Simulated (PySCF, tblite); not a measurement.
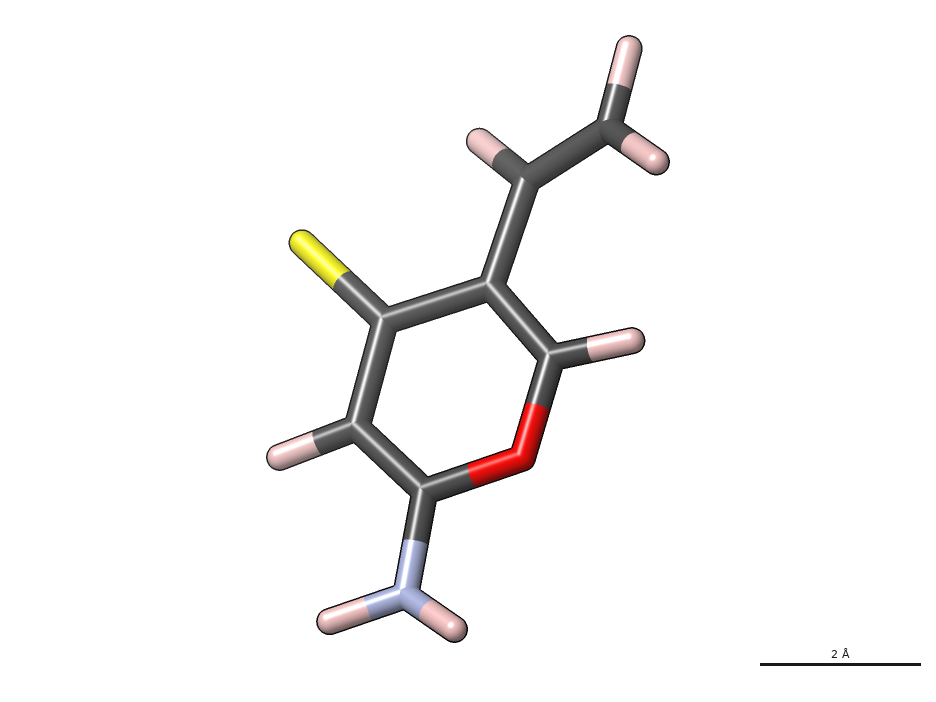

Colours: carbon dark grey, oxygen red, nitrogen light blue, sulfur yellow, hydrogen pink.

Computed geometry: GFN2-xTB optimisation. A GFN2-xTB frequency run at this geometry shows a minimum.

**Give the formula.**

C₇H₇NOS, 17 atoms: 7 carbon, 7 hydrogen, 1 nitrogen, 1 oxygen and 1 sulfur.

**Count the bonded pairs by element.**

6 C–C, 5 C–H, 2 C–O, 2 N–H, 1 C–N, 1 C–S.

The parts below concern this one geometry. Atoms keep their numbers from picture to picture.

Geometry

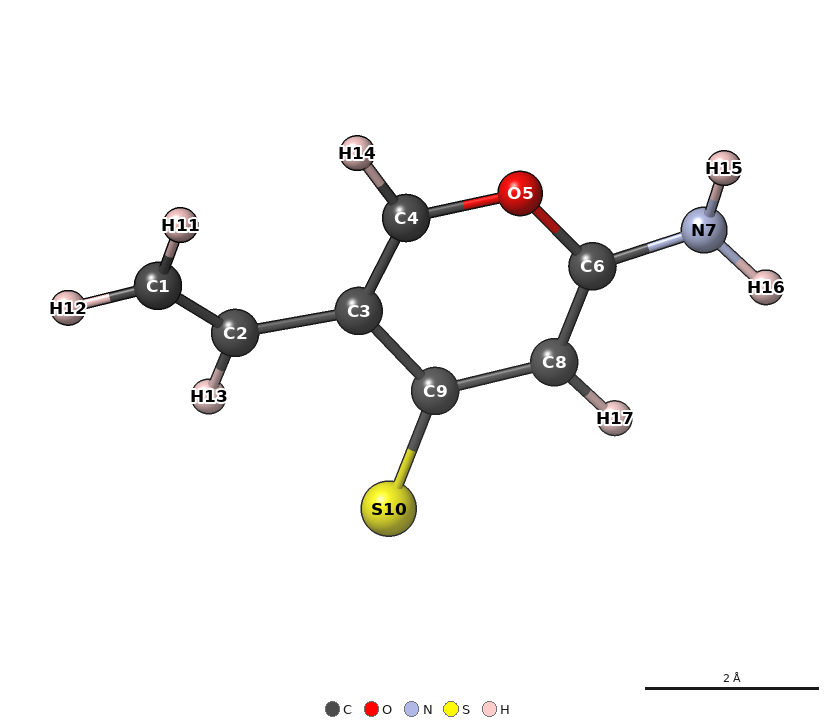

A GFN2-xTB frequency run at this geometry shows a minimum.

**What is the geometry at C9?**

C9 has 3 neighbours (C3 at 1.46, C8 at 1.42, S10 at 1.65 Å); the arrangement is trigonal planar.

**How are the neighbours of atom 5 arranged?**

O5 has 2 neighbours (C4 at 1.35, C6 at 1.35 Å); the arrangement is bent.

**How are the neighbours of atom 6 arranged?**

C6 has 3 neighbours (O5 at 1.35, N7 at 1.36, C8 at 1.36 Å); the arrangement is trigonal planar.

**Describe the coordination of atom 4.**

C4 has 3 neighbours (C3 at 1.35, O5 at 1.35, H14 at 1.08 Å); the arrangement is trigonal planar.

**What is the dihedral angle C4–O5–C6–N7?**

177° in size, that is anti.

Dipole moment

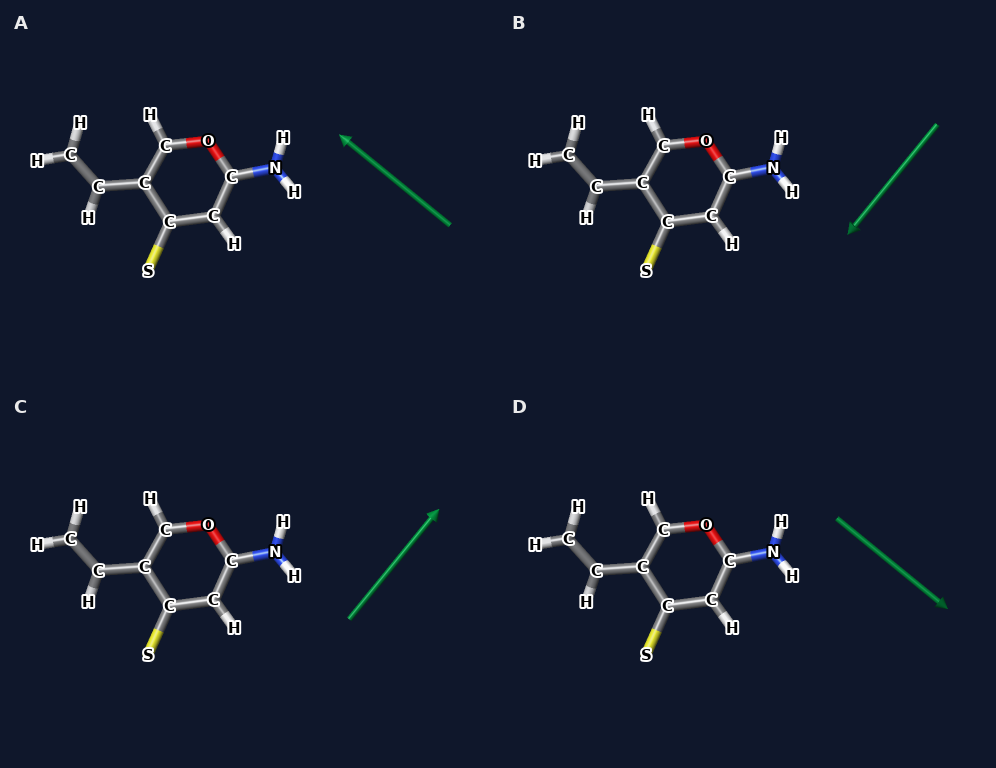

The same molecule four times, each with an arrow. A GFN2-xTB frequency run at this geometry shows a minimum. Level of theory: PBE0/pcSseg-1, gas phase (PySCF 2.14.0).

**Which arrow points along the dipole moment, from the negative to the positive end?**

C. The dipole moment is 6.47 D.

NMR shielding

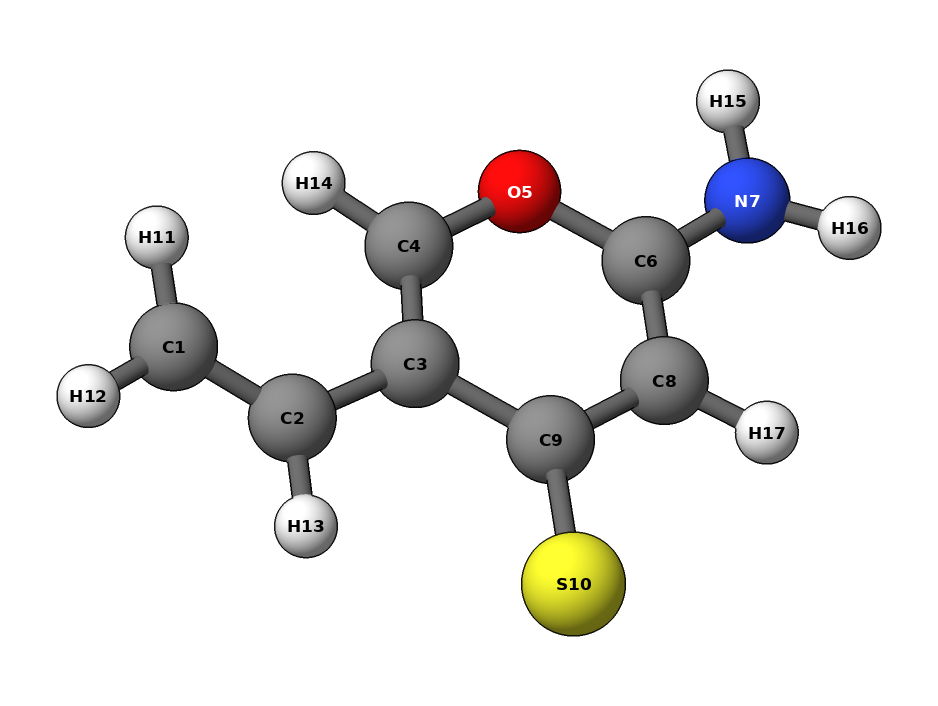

A GFN2-xTB frequency run at this geometry shows a minimum. Method: GIAO PBE0/pcSseg-1 NMR shielding, non-relativistic, gas phase (PySCF 2.14.0). Principal shieldings σ11 ≤ σ22 ≤ σ33, span Ω = σ33 − σ11, skew κ = 3(σiso − σ22)/Ω.

Give the shielding tensors of the O atoms.

| atom | σ11 | σ22 | σ33 | σiso | Ω | κ |
| --- | --- | --- | --- | --- | --- | --- |
| O5 | −3.5 | 60.1 | 303.2 | 119.9 | 306.7 | 0.59 |

Shieldings and span in ppm.

Ring current

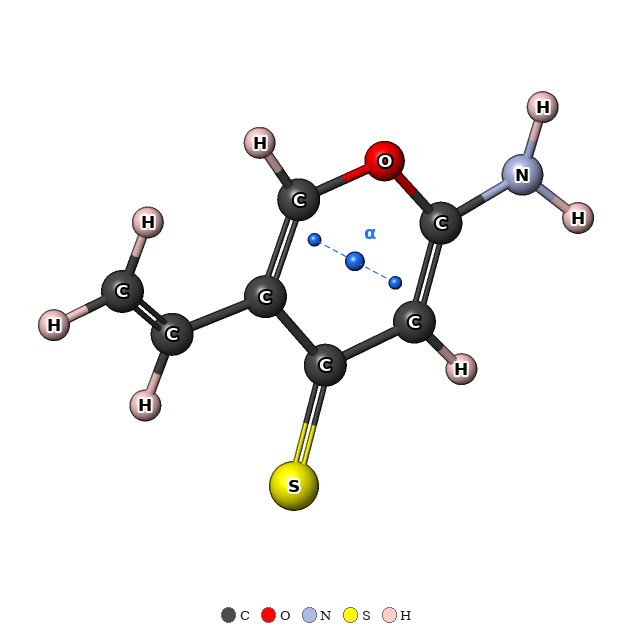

The small points mark where nucleus-independent chemical shifts (NICS) were computed: at the centre of each lettered ring and 1 Å above and below it. A GFN2-xTB frequency run at this geometry shows a minimum. Level of theory: GIAO PBE0/pcSseg-1 NMR shielding, non-relativistic, gas phase (PySCF 2.14.0).

Give NICS(0), NICS(1) and the out-of-plane component NICS(1)zz for each ring (means of the two sides).

```csv
ring,members,NICS(0),NICS(1),NICS(1)zz
α,C5O,0.7,−3.2,−3.6
```

Values in ppm.

**What do the values say about the ring currents?**

Ring α: weak, as in a non-aromatic ring. NICS is one index among several.

Wall-clock with 17 atoms in the input: PBE0/pcSseg-1 NMR shielding in PySCF, 2 min, on one thread of Intel Xeon at 2.7 GHz. Time covers all that its run computed. The hosts were shared, so times are rough.
